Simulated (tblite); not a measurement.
# Run report: CH$_{2}$B$_{2}$Cl$_{2}$F$_{2}$, molecular dynamics (part 1 of 2)

The run: molecular dynamics of CH$_{2}$B$_{2}$Cl$_{2}$F$_{2}$, SMILES FB(F)CB(Cl)Cl. Method and program: GFN2-xTB Langevin dynamics, gas phase (tblite 0.8.0).

It belongs to a series of runs on one base structure; here: H on C replaced by BCl2.

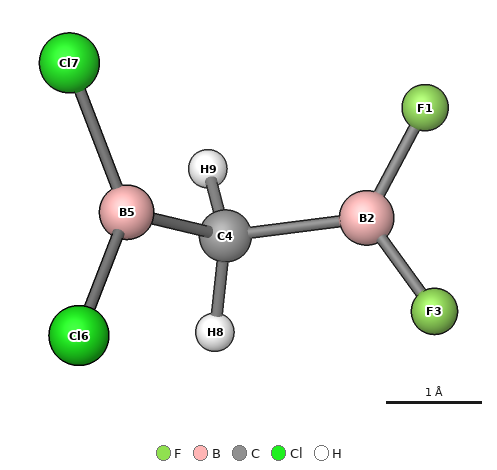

Figure 1. The starting structure (ball-and-stick view, seen at a tilt; atoms are numbered from 1 in the order of the input).

### The input
```
{"job": {"kind": "md", "xc": "GFN2-xTB", "basis": "xTB", "temperature": 300, "steps": 2000, "every": 50}, "charge": 0, "multiplicity": 1}
F      1.498320     1.738026    -0.236739
B      1.232128     0.463037    -0.062954
F      1.903043    -0.101882     0.915737
C      0.169887    -0.317798    -0.937645
B     -1.284512    -0.218457    -0.287916
Cl    -1.811759    -1.391369     0.844288
Cl    -2.327450     1.081531    -0.684722
H      0.475177    -1.361458    -1.006305
H      0.158727     0.114365    -1.937794
```

The first line tells a small driver script what to run in tblite; the rest is the geometry in Å.

Machine: 1 CPU thread, shared host.

Run as:
```bash
OMP_NUM_THREADS=1 python <driver script> task.json out
```

### Output
```
t/fs     T/K      E/eV
    0.0   279.1   -662.72978
   25.0   220.0   -662.44101
   50.0   296.4   -662.55212
   75.0   423.1   -662.57405
  100.0   406.5   -662.48470
  125.0   247.6   -662.54564
  150.0   133.3   -662.43548
  175.0   329.8   -662.59497
  200.0   198.3   -662.35888
  225.0   367.1   -662.31242
  250.0   850.0   -662.41275
  275.0   654.6   -662.28029
  300.0   377.2   -662.27021
  325.0   193.1   -662.13077
  350.0   405.1   -662.50500
  375.0   403.5   -662.39540
  400.0   409.4   -662.46702
  425.0   335.7   -662.37366
  450.0   324.5   -662.31981
  475.0   444.8   -662.38243
  500.0   372.9   -662.32983
  525.0   440.5   -662.32598
  550.0   302.3   -662.32682
  575.0   369.2   -662.21245
  600.0   419.7   -662.32622
  625.0   406.1   -662.42410
  650.0   338.6   -662.38970
  675.0   429.0   -662.32979
  700.0   690.0   -662.46444
  725.0   503.1   -662.29505
  750.0   244.1   -662.28042
  775.0   449.4   -662.31485
  800.0   437.9   -662.41918
  825.0   512.8   -662.33646
  850.0   639.6   -662.30152
  875.0   274.5   -662.06197
  900.0   397.6   -662.15070
  925.0   392.9   -662.24719
  950.0   647.0   -662.48197
  975.0   274.8   -662.24646
 1000.0   368.8   -662.30759
```

### Trajectory as extended XYZ (Å, eV, eV/Å), 41 frames, from step=0 to step=40
```
9
Properties=species:S:1:pos:R:3:forces:R:3 step=0 time_fs=0.0 energy=-662.72978 temperature=279.1
F     1.4983    1.7380   -0.2367   -0.0010   0.0060   0.0003
B     1.2321    0.4630   -0.0630    0.0053  -0.0043  -0.0023
F     1.9030   -0.1019    0.9157   -0.0041  -0.0009   0.0000
C     0.1699   -0.3178   -0.9376   -0.0014  -0.0014   0.0006
B    -1.2845   -0.2185   -0.2879    0.0061  -0.0044  -0.0019
Cl   -1.8118   -1.3914    0.8443   -0.0019  -0.0023   0.0045
Cl   -2.3274    1.0815   -0.6847   -0.0024   0.0045  -0.0016
H     0.4752   -1.3615   -1.0063   -0.0014   0.0029  -0.0008
H     0.1587    0.1144   -1.9378    0.0008  -0.0001   0.0012
9
Properties=species:S:1:pos:R:3:forces:R:3 step=1 time_fs=25.0 energy=-662.44101 temperature=220.0
F     1.5334    1.7233   -0.1799   -0.0724   0.7632  -0.3040
B     1.2567    0.4591   -0.0599   -0.4429  -0.8064  -0.4806
F     1.9379   -0.0889    0.9179   -0.0655  -0.4445   0.0709
C     0.1695   -0.2919   -0.9703   -1.3000  -0.3071  -0.6470
B    -1.3486   -0.1788   -0.3278    0.9562  -0.7726   0.7194
Cl   -1.7486   -1.4174    0.8573   -0.1622   0.5000  -0.3942
Cl   -2.4069    1.0860   -0.7027   -0.0161  -0.1034   0.0326
H     0.3630   -1.4056   -1.1642    0.0326   1.6936   0.3279
H    -0.0518    0.2327   -1.9427    1.0704  -0.5229   0.6749
9
Properties=species:S:1:pos:R:3:forces:R:3 step=2 time_fs=50.0 energy=-662.55212 temperature=296.4
F     1.4885    1.7564   -0.1273    0.5731   2.3794  -0.0667
B     1.2171    0.5231   -0.0486   -0.8515  -1.7843  -0.5148
F     1.8765   -0.1327    0.8732    0.0902  -0.2867   0.2140
C     0.1427   -0.1577   -0.9978   -0.6976  -0.6403  -0.7305
B    -1.3307   -0.2349   -0.3328    0.3604   0.5316   0.1592
Cl   -1.6023   -1.4291    0.8667   -0.2999   0.2234  -0.2012
Cl   -2.4844    1.0469   -0.7062    0.3968  -0.7692   0.2470
H     0.4867   -1.1854   -1.2005   -0.0985   0.2262   0.1742
H    -0.0063    0.3041   -1.9975    0.5270   0.1198   0.7187
9
Properties=species:S:1:pos:R:3:forces:R:3 step=3 time_fs=75.0 energy=-662.57405 temperature=423.1
F     1.4824    1.8438   -0.0026    0.3016   0.9761   0.3314
B     1.1596    0.5979   -0.0031    0.2635  -1.7685  -0.4242
F     1.8652   -0.2171    0.7800   -0.3218   0.5784  -0.1342
C     0.0853    0.0400   -1.0322    0.2759  -0.8306   0.7930
B    -1.3076   -0.1355   -0.3089    0.1992  -0.5694   0.2699
Cl   -1.5157   -1.4552    0.8241   -0.0937   0.3834  -0.2391
Cl   -2.5275    0.9328   -0.6868   -0.8491   0.4170   0.0706
H     0.3282   -0.9445   -1.4341    0.4412  -0.0206   0.1964
H     0.0424    0.7037   -1.8513   -0.2167   0.8342  -0.8638
9
Properties=species:S:1:pos:R:3:forces:R:3 step=4 time_fs=100.0 energy=-662.48470 temperature=406.5
F     1.5200    1.8772    0.1870    0.2605   0.2933   0.0899
B     1.2482    0.6313   -0.0492    0.4041  -2.0492   1.2755
F     1.9125   -0.2835    0.7184   -0.4359   1.1880  -0.7486
C     0.0912    0.1749   -1.0141    0.7881   0.0083  -0.2148
B    -1.2889   -0.1359   -0.2667   -0.0094   0.7598  -1.0486
Cl   -1.4787   -1.4497    0.7302   -0.0734  -0.5826   0.5284
Cl   -2.6490    0.8724   -0.6676    0.0737  -0.0740   0.1985
H     0.3950   -0.6717   -1.6592   -0.1273   0.1943   0.5508
H     0.0977    1.0465   -1.6475   -0.8803   0.2620  -0.6310
9
Properties=species:S:1:pos:R:3:forces:R:3 step=5 time_fs=125.0 energy=-662.54564 temperature=247.6
F     1.5254    1.8642    0.3883    0.1817   0.2669   0.1319
B     1.2600    0.6513   -0.0007    0.4515  -1.0345   0.6344
F     2.0439   -0.3009    0.5962   -1.0935   1.1969  -0.8808
C     0.0881    0.3186   -1.0378    0.7483   0.0598  -0.2159
B    -1.2885   -0.0656   -0.3129   -0.4029  -0.0335  -0.5262
Cl   -1.4474   -1.4869    0.6470    0.1714   0.2911  -0.1017
Cl   -2.7595    0.8452   -0.6173    0.6536  -0.1963   0.1419
H     0.5402   -0.5256   -1.5733   -0.5207  -0.2425   0.0346
H     0.0043    1.1157   -1.8095   -0.1893  -0.3081   0.7819
9
Properties=species:S:1:pos:R:3:forces:R:3 step=6 time_fs=150.0 energy=-662.43548 temperature=133.3
F     1.5260    1.8471    0.5162   -0.3287   0.0690  -0.1003
B     1.2254    0.6491    0.0716    0.4852  -0.5875   0.2207
F     2.1026   -0.2603    0.4897   -0.4336   0.2146  -0.1576
C     0.0698    0.2840   -0.9727   -0.2887   1.9178   1.6299
B    -1.3701   -0.0613   -0.3863    0.6789  -0.6053   0.2525
Cl   -1.4316   -1.4991    0.5841   -0.1830   0.0122   0.0006
Cl   -2.7643    0.8533   -0.5929   -0.2109   0.2771  -0.1210
H     0.4761   -0.4247   -1.5827    0.8328  -2.6931  -1.2038
H     0.0673    1.1040   -1.6441   -0.5521   1.3954  -0.5211
9
Properties=species:S:1:pos:R:3:forces:R:3 step=7 time_fs=175.0 energy=-662.59497 temperature=329.8
F     1.4419    1.8419    0.5389    0.0756  -0.1122  -0.0862
B     1.2727    0.6556   -0.0003    0.6924  -0.9421   0.7733
F     2.1455   -0.2763    0.4793   -1.0658   1.0469  -0.7089
C     0.0744    0.3762   -0.9926    0.1024  -0.3835  -0.4740
B    -1.3122   -0.0757   -0.3074   -0.1563   0.4056  -0.4020
Cl   -1.4299   -1.5417    0.5262    0.0165  -0.1557   0.1634
Cl   -2.7689    0.8739   -0.5314    0.5182  -0.2181   0.0983
H     0.3439   -0.3783   -1.7494    0.0528  -0.1908   0.5193
H    -0.0643    1.2521   -1.6101   -0.2358   0.5498   0.1168
9
Properties=species:S:1:pos:R:3:forces:R:3 step=8 time_fs=200.0 energy=-662.35888 temperature=198.3
F     1.4068    1.8063    0.5121    0.1523   1.7829   0.8362
B     1.1852    0.6430    0.0289    1.6222  -1.2440   0.0694
F     2.0906   -0.2333    0.4873   -0.7819   0.0353  -0.4292
C     0.0777    0.4585   -1.0000   -1.4289   0.1614  -3.2406
B    -1.2825   -0.0171   -0.3692   -0.4581  -1.1022   0.6967
Cl   -1.4040   -1.5632    0.5043    0.2392   0.5234  -0.3223
Cl   -2.7247    0.8425   -0.4837   -0.2340   0.3379  -0.1031
H     0.2666   -0.2542   -1.8759    0.2145   0.5005   1.3340
H    -0.1758    1.4209   -1.5886    0.6748  -0.9952   1.1590
9
Properties=species:S:1:pos:R:3:forces:R:3 step=9 time_fs=225.0 energy=-662.31242 temperature=367.1
F     1.3547    1.8585    0.5732    0.1660   0.2350   0.3834
B     1.1501    0.7061    0.0156    0.4633  -1.3196  -0.9795
F     1.9694   -0.3137    0.3885   -0.9426   1.2675  -0.2925
C     0.0008    0.4802   -1.0706   -1.0797   1.3972  -0.7028
B    -1.2829   -0.0973   -0.3866   -0.4564  -0.6366   0.9420
Cl   -1.3009   -1.5622    0.5429   -0.0213   0.1707  -0.2000
Cl   -2.6853    0.8532   -0.4681   -0.5702   0.0053   0.0877
H     0.1902   -0.1626   -1.9043    0.9018  -0.6737  -0.2198
H    -0.4834    1.3698   -1.6179    1.5391  -0.4458   0.9815
9
Properties=species:S:1:pos:R:3:forces:R:3 step=10 time_fs=250.0 energy=-662.41275 temperature=850.0
F     1.2601    1.8168    0.6468    0.4676   0.6350   0.6541
B     1.1235    0.7442   -0.0638    0.8628  -0.8471   0.4042
F     1.8813   -0.3073    0.2463    0.0038   0.5997   0.0870
C     0.0140    0.5928   -1.0729   -2.3190  -0.2560  -1.0634
B    -1.2952   -0.0706   -0.3622    0.5111  -0.3325   0.4669
Cl   -1.1560   -1.5827    0.5698   -0.2364   0.8710  -0.5982
Cl   -2.7291    0.8282   -0.4419   -0.2252  -0.2776   0.1406
H     0.2446   -0.0449   -1.8900    0.6525  -1.0574  -0.5483
H    -0.3725    1.4506   -1.6165    0.2828   0.6650   0.4572
9
Properties=species:S:1:pos:R:3:forces:R:3 step=11 time_fs=275.0 energy=-662.28029 temperature=654.6
F     1.3056    1.7759    0.7232   -0.4524   0.7784  -0.0858
B     1.0634    0.7881   -0.0918   -0.2449  -0.7240  -0.5722
F     1.8628   -0.2115    0.1888    0.3681  -0.5805  -0.0985
C    -0.1021    0.5326   -1.2318    1.4220  -1.1483   3.2859
B    -1.2952   -0.0503   -0.2765    0.5475  -0.0629  -1.5465
Cl   -1.0633   -1.5294    0.5521   -0.1649   0.1175   0.1405
Cl   -2.7846    0.7495   -0.3941   -0.3517   0.0518   0.3786
H     0.3570   -0.1031   -1.9550   -0.0335  -0.8657  -0.2557
H    -0.2818    1.4199   -1.6919   -1.0903   2.4337  -1.2463
9
Properties=species:S:1:pos:R:3:forces:R:3 step=12 time_fs=300.0 energy=-662.27021 temperature=377.2
F     1.1544    1.8318    0.6599    0.3540   0.3664   0.0078
B     1.1215    0.8127   -0.1548   -1.2765  -0.9467   0.4065
F     1.9133   -0.1904    0.1476    0.4605   0.2112  -0.0375
C    -0.1277    0.5631   -1.1704    3.0611   0.2400  -1.0178
B    -1.3056   -0.1362   -0.3914   -0.0066   0.9953  -0.3201
Cl   -0.9929   -1.4878    0.5792   -0.0771  -0.3845   0.0482
Cl   -2.8115    0.6722   -0.3315   -0.2770  -0.1027   0.0386
H     0.3986   -0.0985   -1.9232   -0.9025   0.1166   0.5747
H    -0.1235    1.5360   -1.7028   -1.3359  -0.4956   0.2996
9
Properties=species:S:1:pos:R:3:forces:R:3 step=13 time_fs=325.0 energy=-662.13077 temperature=193.1
F     1.1067    1.8342    0.5925    0.3055   0.4713   0.9343
B     1.0152    0.7041   -0.0342   -0.2174   0.3113  -1.4642
F     1.9919   -0.1483    0.0588    0.3782  -0.2662   0.4979
C    -0.0921    0.5738   -1.1858    1.1238   1.6461  -1.3953
B    -1.2966   -0.0882   -0.3983   -0.1401   0.0624  -0.3130
Cl   -0.9530   -1.4793    0.6250   -0.2078   0.3637  -0.3940
Cl   -2.8488    0.6478   -0.3215    0.2581  -0.1938   0.0029
H     0.4750    0.0278   -2.0062   -1.1667   0.1518   0.9117
H    -0.2102    1.6872   -1.6661   -0.3336  -2.5466   1.2197
9
Properties=species:S:1:pos:R:3:forces:R:3 step=14 time_fs=350.0 energy=-662.50500 temperature=405.1
F     1.1689    1.7917    0.6585    0.2909   0.4035   0.0911
B     1.1590    0.8134   -0.2047   -1.3728  -0.9594  -0.5248
F     2.0234   -0.1524    0.0128    0.2356   0.2354  -0.1390
C    -0.1616    0.5798   -1.1376    0.5423   0.8280  -0.0788
B    -1.3191   -0.0471   -0.2581    0.4568  -0.4906  -0.1361
Cl   -0.9865   -1.4629    0.6296   -0.1578  -0.2985   0.3227
Cl   -2.8539    0.6164   -0.3479   -0.7391   0.1916   0.1776
H    -0.0148   -0.0486   -2.0288    0.2796   0.1628   0.3937
H    -0.5757    1.5353   -1.4896    0.4643  -0.0727  -0.1064
9
Properties=species:S:1:pos:R:3:forces:R:3 step=15 time_fs=375.0 energy=-662.39540 temperature=403.5
F     1.3213    1.7397    0.7130    0.2779   0.6851   0.7724
B     1.1514    0.7811   -0.1432   -0.4265   0.1984  -0.7130
F     2.0874   -0.1256   -0.1397    0.2016  -0.3977  -0.0928
C    -0.1320    0.8126   -1.0539   -0.0844  -3.4941   1.6863
B    -1.3156   -0.0493   -0.3228   -0.3763   0.2786   0.7196
Cl   -0.9923   -1.4454    0.6817   -0.1051   0.4893  -0.5398
Cl   -2.9737    0.5315   -0.3842    0.7088  -0.3152  -0.0636
H    -0.0474    0.2060   -1.9248    0.5508  -0.1728  -1.0559
H    -0.5227    1.7215   -1.2684   -0.7466   2.7284  -0.7131
9
Properties=species:S:1:pos:R:3:forces:R:3 step=16 time_fs=400.0 energy=-662.46702 temperature=409.4
F     1.4532    1.7361    0.7645    0.0618   0.1110   0.2314
B     1.1644    0.8254   -0.1190   -0.6127  -0.7695  -1.2745
F     2.0670   -0.1096   -0.3385    0.1457   0.1900   0.2872
C    -0.2035    0.8273   -1.0080    0.8964  -0.9177   1.4030
B    -1.3711    0.0303   -0.2785    0.3361  -0.9706   0.3682
Cl   -0.9799   -1.3601    0.7232    0.0332   0.1910  -0.1530
Cl   -3.0087    0.3895   -0.3919   -0.3690   0.3188  -0.1657
H    -0.0317    0.4164   -2.0072   -0.0383   0.4498   0.1904
H    -0.5097    1.8309   -0.9513   -0.4532   1.3972  -0.8870
9
Properties=species:S:1:pos:R:3:forces:R:3 step=17 time_fs=425.0 energy=-662.37366 temperature=335.7
F     1.5807    1.6708    0.7571    0.4282   1.2556   1.3171
B     1.1856    0.8833   -0.1632   -1.1530  -0.6423  -1.0591
F     2.0651   -0.0250   -0.4972    0.3535  -0.4110  -0.1610
C    -0.2324    0.9162   -0.9118    0.5119  -0.8524  -0.3076
B    -1.3719    0.0293   -0.2256   -0.1609  -0.2222   0.3273
Cl   -0.9855   -1.3254    0.7826    0.2020   0.0681  -0.1190
Cl   -3.0660    0.2982   -0.3997    0.2508   0.2592  -0.1828
H     0.0843    0.2800   -1.8297   -0.9866   1.5267   0.7022
H    -0.6296    1.9480   -1.0652    0.5541  -0.9817  -0.5171
9
Properties=species:S:1:pos:R:3:forces:R:3 step=18 time_fs=450.0 energy=-662.31981 temperature=324.5
F     1.6133    1.6917    0.7726   -0.6494  -0.8425  -1.1777
B     1.1697    0.8749   -0.2171    0.3361   0.3083   0.8179
F     2.0598   -0.0150   -0.6135    0.1359   0.2369   0.2335
C    -0.2625    0.8236   -0.9195    0.0254   1.3403   1.1807
B    -1.4112    0.0348   -0.0608    0.1897   0.2485  -1.2889
Cl   -0.9591   -1.2831    0.8798    0.0156  -0.3142   0.4876
Cl   -3.0787    0.2742   -0.4736    0.2673   0.1057   0.2666
H    -0.0226    0.2074   -1.8073   -0.7290   0.8521   0.0149
H    -0.6024    1.9248   -1.0574    0.4084  -1.9349  -0.5346
9
Properties=species:S:1:pos:R:3:forces:R:3 step=19 time_fs=475.0 energy=-662.38243 temperature=444.8
F     1.5607    1.6576    0.6743   -0.3100  -0.5661  -0.4607
B     1.1212    0.7942   -0.2629    1.4726   0.8809   1.2023
F     2.1018    0.0353   -0.7051   -0.3130  -0.1194  -0.0382
C    -0.3243    0.8911   -0.8217    0.8535  -0.9816   2.3504
B    -1.3991   -0.0143   -0.0776   -0.2884   0.1461  -0.2545
Cl   -0.9673   -1.2675    1.0068   -0.0816   0.0545  -0.0222
Cl   -3.0315    0.2588   -0.5210   -0.1991  -0.1487   0.2039
H    -0.1799    0.5185   -1.7652   -0.3262  -0.6180  -2.6823
H    -0.5409    1.9152   -0.8011   -0.8079   1.3522  -0.2988
9
Properties=species:S:1:pos:R:3:forces:R:3 step=20 time_fs=500.0 energy=-662.32983 temperature=372.9
F     1.5256    1.6831    0.6655   -0.3302  -1.1852  -1.4972
B     1.1551    0.8416   -0.3684    1.3503   0.3890   1.7880
F     2.1051    0.0124   -0.7555   -0.2221   0.4181   0.1245
C    -0.3087    0.8608   -0.8852    0.8889  -0.6568   1.6596
B    -1.3222   -0.1068   -0.1385   -1.2102   0.1248   0.0284
Cl   -0.9680   -1.2516    1.0912   -0.0404   0.3268  -0.4881
Cl   -3.0481    0.2612   -0.5018    0.8412  -0.4401   0.2550
H    -0.2599    0.7414   -1.9208   -0.4819  -0.1036  -1.6127
H    -0.6089    1.8351   -0.5957   -0.7958   1.1270  -0.2575
```

Run time: the tblite run behind this (9 atoms in its input) took 37 s on one thread (processor not recorded).
